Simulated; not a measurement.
# BeH2 (SMILES [H][Be][H]): wB97X/cc-pVDZ

Aim: the electronic atomisation energy of BeH2 at wB97X/cc-pVDZ, from 3 runs. 

The calculation is run with an electronic-structure code.

51 further runs of the same task are left out: 51 set aside as unsound or not needed.

## (1) The system as given

BeH2 has 3 atoms, charge 0, and is taken as a singlet. SMILES: `[H][Be][H]`. Geometry: a GFN2-xTB relaxation, a rough one for these elements and not checked as a minimum.

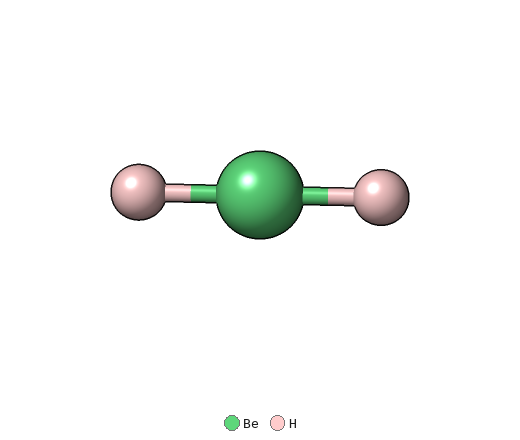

The structure, seen from a chosen angle (beryllium green, hydrogen pink).

## (2) The energy at wB97X/cc-pVDZ

The input, input.yaml:

```yaml
crystal:
  periodic: [false, false, false]
  atoms:
    - {symbol: Be, position_ang: [-0.000840, -0.000480, -0.000030]}
    - {symbol: H, position_ang: [-0.018180, -0.022770, 1.279120]}
    - {symbol: H, position_ang: [0.019030, 0.023250, -1.279100]}
basis:
  gaussian: {orbitals: cc-pVDZ}
hamiltonian: {xc: {name: wB97X}}
accuracy: high
```

Command:

```sh
dft run input.yaml --threads 1 --pin off --max-ram 2610MiB --events-out events.jsonl --progress --plain --runs-dir runs
```

What it wrote:

```text
Warning: RAYON_NUM_THREADS=1 ignored (pool sized by the plan → 1); use --threads N
Functional definition: wB97X
  name "wB97X"
  parameter omega = 0.3/bohr
  parameter cx = 0.157706
  parameter cx1 = 0.726479
  parameter cx2 = 1.04760
  parameter cx3 = -5.70635
  parameter cx4 = 13.2794
  parameter css1 = -4.33879
  parameter css2 = 18.2308
  parameter css3 = -31.7430
  parameter css4 = 17.2901
  parameter cos1 = 2.37031
  parameter cos2 = -11.3995
  parameter cos3 = 6.58405
  parameter cos4 = -3.78132
  exchange = spin_sum(e_x_unif_sr(omega)*poly(b97_u_x, 1 - cx, cx1, cx2, cx3, cx4)) + cx*exact_x_sr(omega)
      + exact_x_lr(omega)
  correlation = spin_sum(e_c_pw_same_spin*poly(b97_u_same, 1, css1, css2, css3, css4))
      + integral(e_c_pw_opposite_spin*poly(b97_u_opposite, 1, cos1, cos2, cos3, cos4))
435 factors; integrals over basis functions are off by at most 2.7e-9 eV
161 factors; integrals over basis functions are off by at most 2.6e-9 eV
mean field evaluation 1: about -432.3852 eV, gradient 6.6e0 eV
mean field evaluation 2: about -432.6025 eV, gradient 1.4e0 eV
mean field evaluation 4: about -432.6108 eV, gradient 1.5e0 eV
mean field evaluation 8: about -432.6248 eV, gradient 1.6e-3 eV
mean field evaluation 16: about -432.6248 eV, gradient 1.1e-8 eV
mean field -432.62483345 eV, -15.8986693858 hartree, gradient 1.0e-8 eV, S^2 0.000000; 0 other end points of the search recorded, 0 dependent functions left out
reference -432.62483082 eV, -15.8986692891 hartree; 3, 3 occupied and 21, 21 virtual orbitals, 435 factors
Total energy: -432.62483082 eV, -15.8986692891 hartree
```

Run time: 2.5 s. Hardware: 1 thread of Arm Neoverse V1, shared host; peak memory 0.15 GiB.

## (3) The Be atom

The input, input.yaml:

```yaml
crystal:
  periodic: [false, false, false]
  atoms:
    - symbol: Be
      position_ang: [0.000000, 0.000000, 0.000000]
basis:
  gaussian: {orbitals: cc-pVDZ}
hamiltonian: {xc: {name: wB97X}}
accuracy: high
```

Run the same way, it converges to -14.66162 Eh (log not shown).

## (4) The H atom at the same level

The input, job.yaml:

```yaml
crystal:
  periodic: [false, false, false]
  atoms:
    - symbol: H
      position_ang: [0.000000, 0.000000, 0.000000]
basis:
  gaussian:
    orbitals: cc-pVDZ
magnetization:
  spin_polarized: true
  initial_magnetization: 1
hamiltonian:
  xc: {name: wB97X}
accuracy: high
```

Run the same way, it converges to -0.50060 Eh (log not shown).

## (5) Results

Level: wB97X/cc-pVDZ.

| quantity | value |
| --- | --- |
| molecule: total energy | -15.89867 Eh |
| Be atom: total energy | -14.66162 Eh |
| H atom: total energy | -0.50060 Eh |
| H atom: ⟨S²⟩ | 0.750 |
| electronic atomisation energy | 6.418 eV |

**Reading.** Taking the molecule apart into free atoms costs 6.42 eV (148 kcal/mol), before zero-point energy and without spin-orbit coupling.
